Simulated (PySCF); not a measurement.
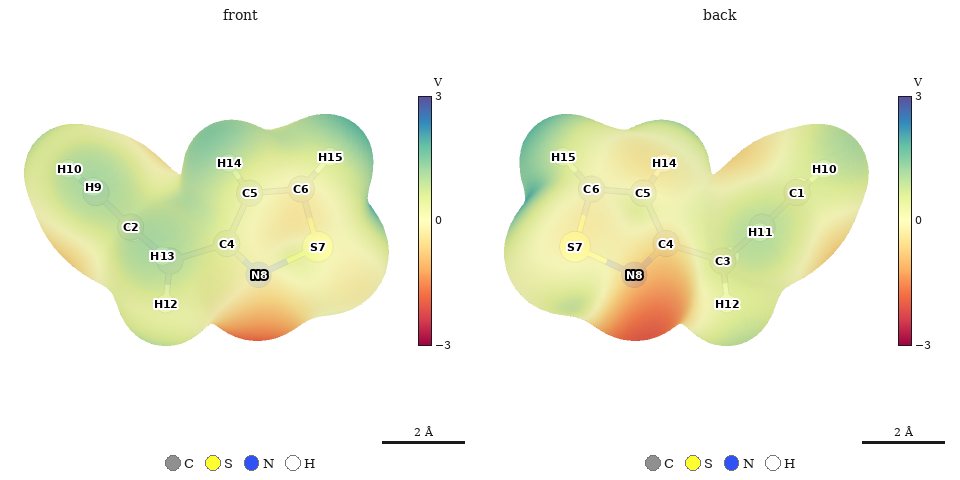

*C6H7NS. The electrostatic potential painted on the density surface at 0.004 e/bohr³, seen from the front and from behind; the colour scale runs from red (negative) to blue (positive).*

Geometry: GFN2-xTB, NEB image 0 of 0 to 8.

Method: PBE0/pcSseg-1, SCF density, gas phase, non-relativistic in PySCF.

```xyz
15

C    -2.4134    0.4988   -0.6279
C    -1.5914   -0.4629   -0.2540
C    -0.6923   -0.3891    0.9450
C     0.7362   -0.3824    0.4980
C     1.3565    0.6952   -0.1827
C     2.6475    0.3812   -0.4784
S     2.9968   -1.1979    0.0942
N     1.4988   -1.4267    0.6963
H    -2.5057    1.4169   -0.0698
H    -3.0369    0.4091   -1.5013
H    -1.5094   -1.3750   -0.8301
H    -0.8492   -1.2615    1.5821
H    -0.9013    0.5192    1.5142
H     0.8672    1.6198   -0.4256
H     3.3922    0.9631   -0.9819
```

Question: Describe the electrostatic potential map.

Answer: The most negative region (about −2.0 V) lies over N8, the most positive (about +1.8 V) over C6, S7 and H15. N8 is a likely acceptor of a hydrogen bond.

Question: How polar is the molecule by this calculation?

Answer: Its dipole moment is 2.21 D.

The PBE0/pcSseg-1 NMR shielding run behind this (15 atoms in its input) took 27 s of wall time on one thread of Arm Neoverse V1, with a peak memory of 0.81 GiB. The host was shared, so the time is rough.
